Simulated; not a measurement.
# Single-point calculation of KCrF₃

- system: KCrF₃ (10 atoms in the cell)
- method: DFT, PBE, plane waves, PAW, spin-polarised

The structure was built on a prototype by a generator; it need not be a known phase. Figures and captions count atoms from 1; the log counts them from 0 in places.

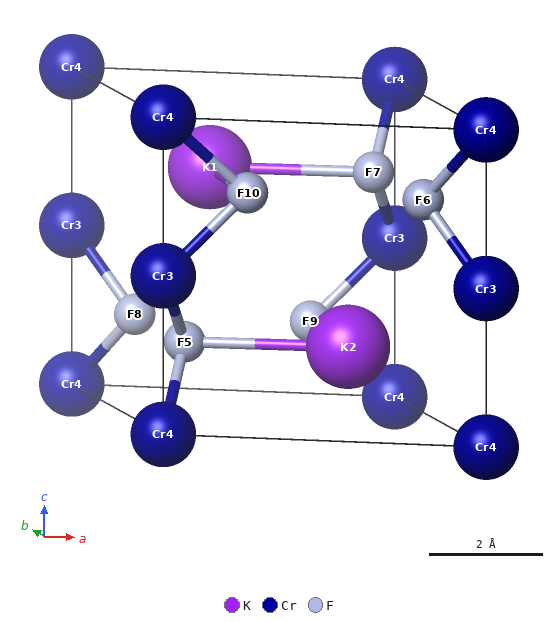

Figure 1. The structure (ball-and-stick view of the cell of the calculation, seen slightly off an axis; atoms are numbered from 1 in the order of the input). An atom can appear more than once, as a periodic image.

**Key numbers**

| quantity | value |
| --- | --- |
| outcome | converged |
| space group (tolerance 0.01 Å) | P6₃/mmc (194) |
| electrons treated | 88 |
| free energy | −14687.7653 eV |
| Fermi energy | 6.641 eV |
| gap on the k-point mesh | none (metallic) |
| net moment of the cell | 8.00 μB |
| integrated absolute moment | 8.02 μB |
| pressure | 0.02 GPa |
| largest force (length of the vector) | 0.001 eV/Å |
| hardware | 1 thread of Arm Neoverse V2, 24 GiB of memory available, shared host |
| wall time | 72 s |
| peak memory | 0.69 GiB |

**Notes**

Settings chosen away from the usual ones: scf.mixing.algorithm set to anderson; scf.mixing.beta set to 0.7; scf.eigensolver.kind set to davidson. The electronic state found may not be the lowest one. The program warns: another magnetic order may lie lower; the state was not tested for a lower one.

**Input file**
```yaml
crystal:
  lattice:
    - [5.9063198108, 0.0, 0.0]
    - [-2.9531599054, 5.115022999, 0.0]
    - [0.0, 0.0, 5.7011861511]
  atoms:
    - { symbol: K, position: [0.3333333333, 0.6666666667, 0.75] }
    - { symbol: K, position: [0.6666666667, 0.3333333333, 0.25] }
    - { symbol: Cr, position: [0.0, 0.0, 0.5], spin: 3.51 }
    - { symbol: Cr, position: [0.0, 0.0, 0.0], spin: 3.51 }
    - { symbol: F, position: [0.1518974223, 0.3037948446, 0.25] }
    - { symbol: F, position: [0.8481025777, 0.1518974223, 0.75] }
    - { symbol: F, position: [0.8481025777, 0.6962051554, 0.75] }
    - { symbol: F, position: [0.1518974223, 0.8481025777, 0.25] }
    - { symbol: F, position: [0.6962051554, 0.8481025777, 0.25] }
    - { symbol: F, position: [0.3037948446, 0.1518974223, 0.75] }
basis:
  ecutwfc: 420
kpoints:
  mp_grid: { grid: [6, 6, 8] }
hamiltonian:
  xc: pbe
scf:
  occupations: { method: gaussian, width: 0.1 }
  mixing: { algorithm: anderson, beta: 0.7 }
  eigensolver: { kind: davidson }
output:
  forces: true
  eigenvalues: true
  stress: true
magnetization:
  spin_polarized: true
```

Launch command:
```bash
dft run input.yaml --threads 1 --pin off --max-ram 2560MiB --backend cpu --events-out ev --progress --plain --runs-dir out
```

**The program's output**
```
Engine: dft, aarch64-unknown-linux-gnu
Pseudopotentials: kind: paw
Pseudopotential: K, paw, valence charge 9, recommended cutoff 420 eV (normal), K.paw
Pseudopotential: Cr, paw, valence charge 14, recommended cutoff 420 eV (normal), Cr.paw
Pseudopotential: F, paw, valence charge 7, recommended cutoff 420 eV (normal), F.paw
Functional definition: PBE
  parameter kappa = 0.804
  parameter beta = 0.06672455060314922
  exchange = pbe_x(kappa = kappa, mu = beta*pi^2/3)
  correlation = pbe_c(beta = beta)
Crystal: 10 atoms, lattice volume = 172.238 Å³
Basis set: ecut = 420 eV, 3379 PW (Γ), exchange–correlation on 80×80×80 points (8 copies of the dense FFT grid, shifted against one another)
Bands: 58, of which v1, the nominal top of the filled ones, is band 44 counted from 1 (43 counted from 0)
Symmetry: 24 space group operations
Space group: P63/mmc (ITA 194), of the structure as read, at distance tolerance 5.6e-5 Å
Magnetic group: BNS 194.263 (UNI 1493), of the structure as read, at distance tolerance 5.6e-5 Å
k-points: 35 of 288
Non-local potential: K, projectors of the file, l = 0: 3, l = 1: 2, l = 2: 2
Non-local potential: Cr, projectors of the file, l = 0: 3, l = 1: 2, l = 2: 3, l = 3: 1
Non-local potential: F, projectors of the file, l = 0: 2, l = 1: 2, l = 2: 1
PAW form: soft (Blöchl's): semilocal exchange-correlation on the pseudo side does not see the compensation charge
PAW one-centre angular grid: K, 110 points (default); XC on 64 Gauss nodes
PAW one-centre angular grid: Cr, 590 points (default); XC on 64 Gauss nodes
PAW one-centre angular grid: F, 110 points (default); XC on 64 Gauss nodes
Initial density: superposition of atomic densities (chi_scale 0.1, normalization cell, long waves kept (reshape's long-wave potential 0.01 eV rms))
Starting moments: Σ|m| = 7.02 μB on 2 of 10 sites
Initial wavefunctions: pseudopotential atomic-orbital guess
Functional: x = pbe(κ = 0.804, μ = 0.2195149727645171), c = pbe(β = 0.06672455060314922)
iter 1 solved again at ethr=5.64e-2 eV; its pass at ethr=1.00e-1 eV (dr2=4.96e1 eV) is discarded
SCF iter   1: F=—  HF=-14700.332962 eV  |F-HF|=—  |Δ(HF+E_count)|=         —  Δρ=1.20e-1 (↑1.20e-1 ↓7.53e-2)  dr2=4.98e1  dr2_m=3.05e0  M=8.000 μB ∫|m|=8.196 μB  β_m=1.00  ethr=5.64e-2  ⟨swp⟩=2.3  Hψ=21331  notcnv=0
Mixer restart at iter 1: flushing history
preconditioner: auto → Kerker (q_TF=auto, 2.439 Å⁻¹)  [metal: Δε(μ)=0.010 eV  Ē_g=12.413 eV  σ=0.100 eV  W_gap=0.05  n_scr=40 (ndim 8)  ℏωp=23.3 eV  f_vac=0.091  D(μ)=10.87/eV (n_scr^D=108)]
spin=Collinear: Kerker preconditioning applied to the charge; magnetization (m = ρ↑ − ρ↓) channel mixes plain (no charge-response kernel on spin).
SCF iter   2: F=—  HF=-14688.699893 eV  |F-HF|=—  |Δ(HF+E_count)|=    1.16e1  Δρ=6.37e-2 (↑6.37e-2 ↓4.52e-2)  dr2=9.59e0  dr2_m=5.64e-1  M=8.000 μB ∫|m|=8.014 μB  β_m=1.00  ethr=5.64e-2  ⟨swp⟩=4.8  Hψ=12642  notcnv=0  defer=27  κ⁻¹=1.0e0(r=1)
iter 3 solved again at ethr=9.83e-4 eV; its pass at ethr=1.09e-2 eV (dr2=8.65e-1 eV) is discarded
SCF iter   3: F=—  HF=-14687.613645 eV  |F-HF|=—  |Δ(HF+E_count)|=    1.09e0  Δρ=8.13e-3 (↑8.13e-3 ↓7.98e-3)  dr2=8.78e-1  dr2_m=1.02e-3  M=8.000 μB ∫|m|=8.029 μB  β_m=1.00  ethr=9.83e-4  ⟨swp⟩=5.4  Hψ=19799  notcnv=0  defer=87  κ⁻¹=3.9e-2(r=2)
SCF iter   4: F=—  HF=-14687.751718 eV  |F-HF|=—  |Δ(HF+E_count)|=   1.38e-1  Δρ=4.31e-3 (↑4.25e-3 ↓4.31e-3)  dr2=2.17e-1  dr2_m=4.38e-4  M=8.000 μB ∫|m|=8.022 μB  β_m=1.00  ethr=9.83e-4  ⟨swp⟩=5.8  Hψ=10746  notcnv=0  defer=59  κ⁻¹=5.8e-4(r=3)
SCF iter   5: F=—  HF=-14687.756162 eV  |F-HF|=—  |Δ(HF+E_count)|=   4.44e-3  Δρ=2.02e-3 (↑1.86e-3 ↓2.02e-3)  dr2=4.22e-2  dr2_m=3.64e-4  M=8.000 μB ∫|m|=8.020 μB  β_m=1.00  ethr=2.46e-4  ⟨swp⟩=5.9  Hψ=10719  notcnv=0  defer=53  κ⁻¹=5.6e-5(r=4)
SCF iter   6: F=—  HF=-14687.761611 eV  |F-HF|=—  |Δ(HF+E_count)|=   5.45e-3  Δρ=1.88e-3 (↑1.88e-3 ↓1.88e-3)  dr2=2.01e-2  dr2_m=5.85e-5  M=8.000 μB ∫|m|=8.022 μB  β_m=1.00  ethr=4.79e-5  ⟨swp⟩=3.9  Hψ=10706  notcnv=0  defer=14  κ⁻¹=1.9e-5(r=5)
SCF iter   7: F=—  HF=-14687.763506 eV  |F-HF|=—  |Δ(HF+E_count)|=   1.90e-3  Δρ=5.57e-4 (↑5.47e-4 ↓5.57e-4)  dr2=2.51e-3  dr2_m=4.49e-6  M=8.000 μB ∫|m|=8.022 μB  β_m=1.00  ethr=2.29e-5  ⟨swp⟩=3.3  Hψ=8435  notcnv=0  defer=9  κ⁻¹=1.2e-5(r=6)
SCF iter   8: F=—  HF=-14687.764890 eV  |F-HF|=—  |Δ(HF+E_count)|=   1.38e-3  Δρ=1.94e-4 (↑1.91e-4 ↓1.94e-4)  dr2=2.23e-4  dr2_m=5.64e-6  M=8.000 μB ∫|m|=8.022 μB  β_m=1.00  ethr=2.85e-6  ⟨swp⟩=3.7  Hψ=9203  notcnv=0  defer=3  κ⁻¹=1.4e-6(r=7)
SCF iter   9: F=—  HF=-14687.765010 eV  |F-HF|=—  |Δ(HF+E_count)|=   1.20e-4  Δρ=6.07e-5 (↑6.07e-5 ↓5.97e-5)  dr2=2.54e-5  dr2_m=1.75e-7  M=8.000 μB ∫|m|=8.022 μB  β_m=1.00  ethr=2.53e-7  ⟨swp⟩=3.4  Hψ=8615  notcnv=0  defer=2  κ⁻¹=8.3e-7(r=7)
SCF iter  10: F=—  HF=-14687.765262 eV  |F-HF|=—  |Δ(HF+E_count)|=   2.52e-4  Δρ=3.34e-5 (↑3.34e-5 ↓2.84e-5)  dr2=5.95e-6  dr2_m=4.71e-8  M=8.000 μB ∫|m|=8.022 μB  β_m=1.00  ethr=2.89e-8  ⟨swp⟩=3.7  Hψ=9966  notcnv=0  defer=4  κ⁻¹=1.7e-6(r=7)
SCF iter  11: F=—  HF=-14687.765269 eV  |F-HF|=—  |Δ(HF+E_count)|=   7.68e-6  Δρ=1.10e-5 (↑1.10e-5 ↓9.07e-6)  dr2=4.45e-7  dr2_m=7.49e-9  M=8.000 μB ∫|m|=8.022 μB  β_m=1.00  ethr=6.76e-9  ⟨swp⟩=3.5  Hψ=9018  notcnv=0  defer=2  κ⁻¹=1.3e-6(r=7)
SCF iter  12: F=—  HF=-14687.765270 eV  |F-HF|=—  |Δ(HF+E_count)|=   1.17e-6  Δρ=6.06e-6 (↑6.06e-6 ↓3.84e-6)  dr2=1.53e-7  dr2_m=5.31e-9  M=8.000 μB ∫|m|=8.022 μB  β_m=1.00  ethr=5.05e-10  ⟨swp⟩=3.4  Hψ=9572  notcnv=0  defer=2  κ⁻¹=1.8e-6(r=7)
SCF iter  13: F=-14687.765271 eV  HF=-14687.765271 eV  |F-HF|=1.81e-8  |Δ(HF+E_count)|=   1.62e-7  Δρ=1.40e-6 (↑1.38e-6 ↓1.40e-6)  dr2=1.48e-8  dr2_m=4.46e-11  M=8.000 μB ∫|m|=8.022 μB  ethr=1.74e-10  ⟨swp⟩=3.4  Hψ=8524  notcnv=0  defer=2
SCF 1 converged in 13 iterations: F = -14687.765271 eV  dr2 = 1.48e-8
  Residual-converged pass: ⟨swp⟩=2.7  Hψ=7318  notcnv=0  max |occ|·‖R‖ = 6.6e-6 eV (tolerance 6.7e-6 eV)  dr2=1.45e-8  dr2_m=4.69e-11  dr2_onsite=2.28e-9  max |Δocc| = 4.2e-10
  greatest PAW one-centre occupation: 1.000 electrons in one spin orbital (limit 2), on the Cr atom at site 3 (counted from 0), in its partial waves of l = 1
```

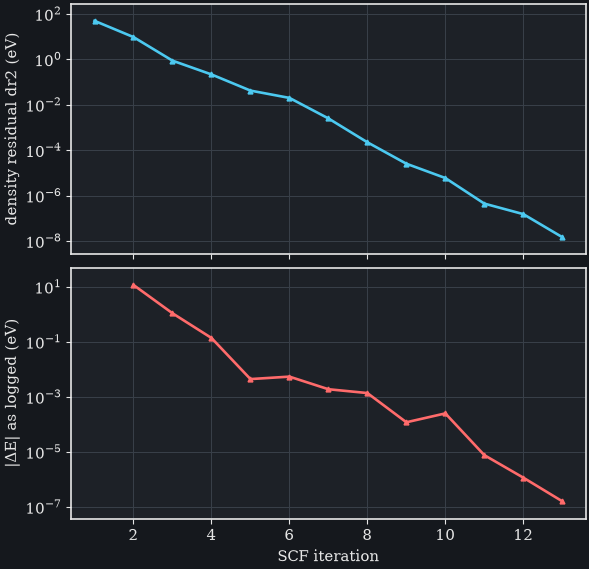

Figure 2. Convergence of the self-consistent field: density residual dr2 and size of the energy change against the SCF iteration. The residual falls at every step.

```
the search or the solves at the SCF's close seem to have found levels that the self-consistency loop had missed (the run counts 1). By its estimate they hold under 1e-12 electrons; where the run keeps them, the occupations were computed again with them
WARN: an SCF from antiferromagnetic starting moments (0.00, 0.00, -3.68, 3.68, 0.00, 0.00, 0.00, 0.00, 0.00, 0.00 Bohr magnetons, atom by atom) was not made, by what the run has read of turns of its moments that order reads lower: the deck asks for what bars it, or types moments that do (magnetization.spin_polarized, in the input reference, names some of the keys), or the run goes by scf.lower_state_search: light, the default, which as a rule tries one only behind a close that has lost an order of both signs, or on which an open d or half-filled 4f shell of a PAW file has lost a moment that was set nearer to Hund's than to what is left; or, under a Hubbard U, one that names an f shell that the input leaves bare beside given moments, or a larger moment for a shell of low spin that is given one. standard, with a start from the atoms, tries one behind each close (in a relaxation, ahead of its steps or at their end). To set out from that order, type those moments (crystal.atoms[].spin; where shells were raised to Hund's moment, beside crystal.symmetry.detect: false) under scf.lower_state_search: light. The bands of the close that named these starting moments, or of the one ahead of a search that led to it (under cold or Methfessel-Paxton smearing those of the Gaussian ahead of it) read a cost of -142.73 meV for the turn to them, carried on from a small turn (-142.73 by the pairs of d shells alone)
this state was not tested for a lower state beside it, because the mixer in use, unlike msr1, does not test its closes by its own steps (another_mixer; see scf.mixing.algorithm and scf.lower_state_search)
SCF converged after 13 iterations
Magnetization: 8.0000 μB (48.0000 up, 40.0000 down)
Absolute magnetization: 8.0230 μB (∫|ρ↑−ρ↓|, with the PAW one-centre terms)
Spin contamination: 0.0271 ħ² per cell (⟨S²⟩ above its minimum at these occupations)
Per-site moments (μB) at R_I (Å): [(0.005487752280101345, 1.2197717508591104), (0.005487752280101188, 1.2197717508591104), (3.191318325986763, 0.8697912615519947), (3.1913183259867637, 0.8697912615519947), (0.03715195112699246, 0.8697912615519948), (0.03715195112699223, 0.869791261551995), (0.03715195112699183, 0.8697912615519948), (0.03715195112699212, 0.869791261551995), (0.03715195112699242, 0.8697912615519947), (0.03715195112699205, 0.8697912615519948)]
Free energy (F): -14687.765271 eV
Harris-Foulkes:  -14687.765271 eV  (|F-HF|=1.81e-8)
Internal energy: -14687.690789 eV  (E = F + TS)
E sigma→0 (E₀):  -14687.728030 eV
Entropy (-TS):   -0.074482 eV (-7.448 meV/atom)
Fermi energy:    6.640634 eV
--- Per-component energies (eV) ---
  E_band       = -1076.834741
  E_kinetic    = 2427.988395
  E_local      = -10325.896157  (includes V_loc(G=0)·N_el)
  E_nonlocal   = 639.149714
  E_hartree    = 4210.634815
  E_xc         = -1024.147607
  E_vxc        = -1293.464062  (∫ρ·V_xc dr)
  E_paw        = -5166.580009  (= ΣΔE_a)
  E_vpaw       = -945.900827  (= ΣTr[D̂ρ^β])
  E_aug_tail   = 0.012731  (compensation charges beyond the density's cutoff)
  E_ewald      = -5448.852670
  E_smearing   = -0.074482  (= −TS)
  E_closure    = -0.000000  (closes the sum)
  Σ components = -14687.765271   (vs F -14687.765271, Δ=0.00e0)
--- Forces (eV/Å), atoms counted from 1 ---
  atom   1  K      0.00000000     0.00000000     0.00000000
  atom   2  K     -0.00000000    -0.00000000     0.00000000
  atom   3  Cr    -0.00000000     0.00000000     0.00000000
  atom   4  Cr    -0.00000000    -0.00000000    -0.00000000
  atom   5  F      0.00000000    -0.00122097     0.00000000
  atom   6  F      0.00105739    -0.00061048     0.00000000
  atom   7  F     -0.00000000     0.00122097     0.00000000
  atom   8  F     -0.00105739     0.00061048     0.00000000
  atom   9  F      0.00105739     0.00061048     0.00000000
  atom  10  F     -0.00105739    -0.00061048     0.00000000
  max |Σ_I F_I| component: 1.19e-18 eV/Å
--- Stress (GPa, compression-positive) ---
        0.012257       0.000000       0.000000
        0.000000       0.012257       0.000000
        0.000000       0.000000       0.022854
  P = ⅓ Tr σ = 0.0158 GPa (0.158 kbar)
--- Band table (eV; the first three rows and the last of 70) ---
  k-point 0 ↑: bands = ["-66.8386", "-66.8217", "-38.3669", "-38.2398", "-38.2398", "-38.2143", "-38.2143", "-38.1832", "-25.1241", "-25.1140", "-18.6381", "-18.3714", "-18.2324", "-18.2324", "-18.1800", "-18.1800", "-8.6627", "-8.6360", "-8.6360", "-8.5905", "-8.5875", "-8.5875", "-1.7674", "-1.2334", "-0.8840", "-0.7338", "-0.7338", "-0.4334", "-0.4334", "-0.1786", "-0.1786", "-0.0725", "-0.0725", "0.3891", "0.4807", "0.4807", "0.8546", "0.9493", "0.9493", "1.0578", "4.3056", "4.8000", "4.8000", "5.1075", "5.1075", "5.6380", "6.6360", "6.6360", "6.7660", "6.7660", "7.1022", "11.1974", "11.1974", "11.2568", "11.5294", "11.5294", "12.1078", "12.1078"]
  k-point 1 ↑: bands = ["-66.8380", "-66.8223", "-38.3600", "-38.2388", "-38.2388", "-38.2153", "-38.2153", "-38.1903", "-25.1237", "-25.1144", "-18.6282", "-18.3818", "-18.2304", "-18.2304", "-18.1819", "-18.1819", "-8.6595", "-8.6344", "-8.6344", "-8.5930", "-8.5896", "-8.5896", "-1.7340", "-1.2102", "-0.8913", "-0.7115", "-0.7115", "-0.4412", "-0.4412", "-0.2166", "-0.2166", "-0.0951", "-0.0951", "0.3045", "0.5346", "0.5346", "0.8622", "0.9505", "0.9505", "1.0501", "4.3620", "4.8159", "4.8159", "5.0979", "5.0979", "5.5838", "6.6328", "6.6328", "6.7547", "6.7547", "7.2347", "11.0016", "11.0016", "11.0482", "11.8263", "11.8263", "11.8826", "11.8826"]
  k-point 2 ↑: bands = ["-66.8361", "-66.8242", "-38.3403", "-38.2360", "-38.2360", "-38.2180", "-38.2180", "-38.2104", "-25.1225", "-25.1154", "-18.5998", "-18.4113", "-18.2246", "-18.2246", "-18.1875", "-18.1875", "-8.6505", "-8.6298", "-8.6298", "-8.6000", "-8.5955", "-8.5955", "-1.6409", "-1.1792", "-0.8748", "-0.6485", "-0.6485", "-0.4579", "-0.4579", "-0.2941", "-0.2941", "-0.1618", "-0.1618", "0.0822", "0.6546", "0.6546", "0.8838", "0.9485", "0.9485", "1.0277", "4.5142", "4.8581", "4.8581", "5.0700", "5.0700", "5.4336", "6.6276", "6.6276", "6.7240", "6.7240", "7.6126", "10.4394", "10.8316", "10.8316", "11.5201", "11.5201", "12.0748", "12.2881"]
  k-point 34 ↓: bands = ["-62.9960", "-62.9960", "-34.5691", "-34.5691", "-34.4391", "-34.4391", "-34.4391", "-34.4391", "-25.1128", "-25.1128", "-18.3843", "-18.3843", "-18.1810", "-18.1810", "-18.1312", "-18.1312", "-8.6281", "-8.6281", "-8.5672", "-8.5672", "-8.5621", "-8.5621", "-0.7900", "-0.7900", "-0.4384", "-0.4384", "-0.2616", "-0.2616", "-0.2008", "-0.2008", "-0.1660", "-0.1660", "-0.0087", "-0.0087", "0.7312", "0.7312", "0.7542", "0.7542", "0.8364", "0.8364", "8.4291", "8.4291", "8.5162", "8.5162", "8.5213", "8.5213", "9.1582", "9.1582", "9.2285", "9.2285", "10.6337", "10.6337", "11.0134", "11.0134", "11.3522", "11.3522", "12.4857", "12.4857"]
```

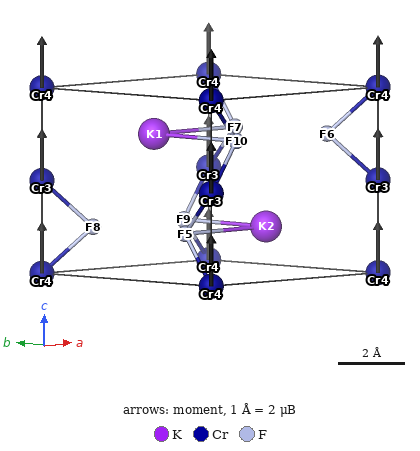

Figure 3. Magnetic moments of the sites as black arrows (ball-and-stick view of the cell of the calculation, seen at an oblique angle; atoms are numbered from 1 in the order of the input); small moments hardly show. The run is collinear, so the axis drawn is arbitrary. Site moments: Cr3, Cr4 (3.19 μB). They are counted near the atoms and needn't add up to the moment of the cell.

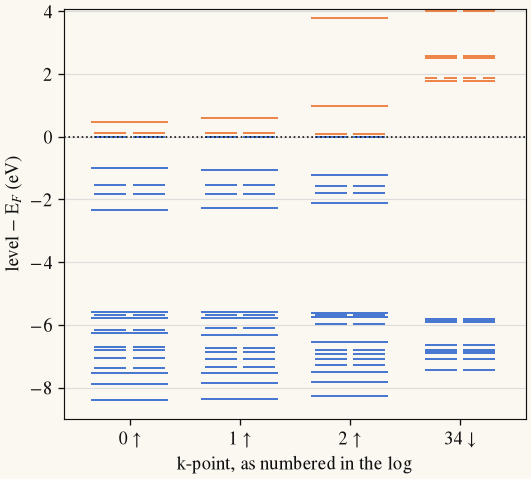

Figure 4. Kohn–Sham levels near the Fermi level (dotted) at the few k-points that the log prints; levels within 0.02 eV of each other stand side by side. The system is metallic on the full mesh.
